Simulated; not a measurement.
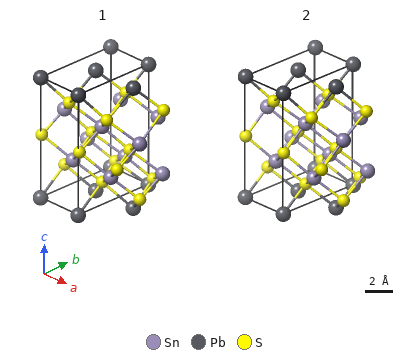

Two geometries of crystalline Sn2PbS3 (a generated structure, set up in P1) (coarse preliminary run), drawn at one scale. One is the start of a relaxation, the other its converged end. A ball-and-stick model of the cell of the calculation, repeated 2 × 1 × 1 with one cell outlined, seen from a free direction.

Computed with DFT PBE, scalar-relativistic, plane waves, PAW. Settings: plane-wave cutoff 420 eV; k-point mesh 6 × 4 × 2; occupations gaussian; smearing width 0.2 eV; no spin polarisation; cell and atoms relaxed; force threshold 0.025 eV/Å; at most 60 steps.

Which one is relaxed?

Answer. Structure 1 is the relaxed one. The energy falls by 0.247 eV per cell of the calculation in 8 accepted moves (11 points after the start). The largest force component goes from 0.5 to 0.024 eV/Å. Pressure: −1.74 GPa at the start and 0.01 GPa at the end. The line search rejected the trial steps at points 4, 7 of the run. At 1 point the geometry stayed and the basis and grid were re-selected for the new cell (energy shift of 0.2 meV per cell of the calculation at most each time). An S atom moves most relative to the cell: 0.26 Å roughly along [−2 −3 −1]. By element the largest moves are S 0.26 Å, Sn 0.23 Å, Pb 0.11 Å. The drawn cell changes as follows: a 4.227 → 4.232 Å (+0.1 %), b 7.289 → 7.395 Å (+1.4 %), c 10.412 → 10.262 Å (−1.4 %), α 89.9° → 88.6°, β 88.6° → 90.0°, γ 88.9° → 90.0°; the volume changes by +0.1 %. Near-neighbour distances that change, for instance: S–Sn 2.917 → 3.343 Å, S–Sn 2.942 → 3.344 Å, S–Sn 3.046 → 3.425 Å, S–Sn 3.070 → 3.420 Å. Bond angles that change, for instance: S–Pb–S 90.7° → 84.0°, S–Pb–S 179.4° → 173.4°, Sn–S–Pb 89.4° → 94.9°. The space group (tolerance 0.01 Å) goes from P1 (No. 1) to P2_1 (No. 4).

The PBE cell relaxation behind this (12 atoms in its input) took 4.5 min (wall time) on 4 threads of Arm Neoverse V1, with a peak memory of 1.1 GiB. Command: `dft run input.yaml --threads 4 --pin off --max-ram 8192MiB --backend cpu --events-out ev --progress --plain --runs-dir out`. The host was shared, and the program was a development build.
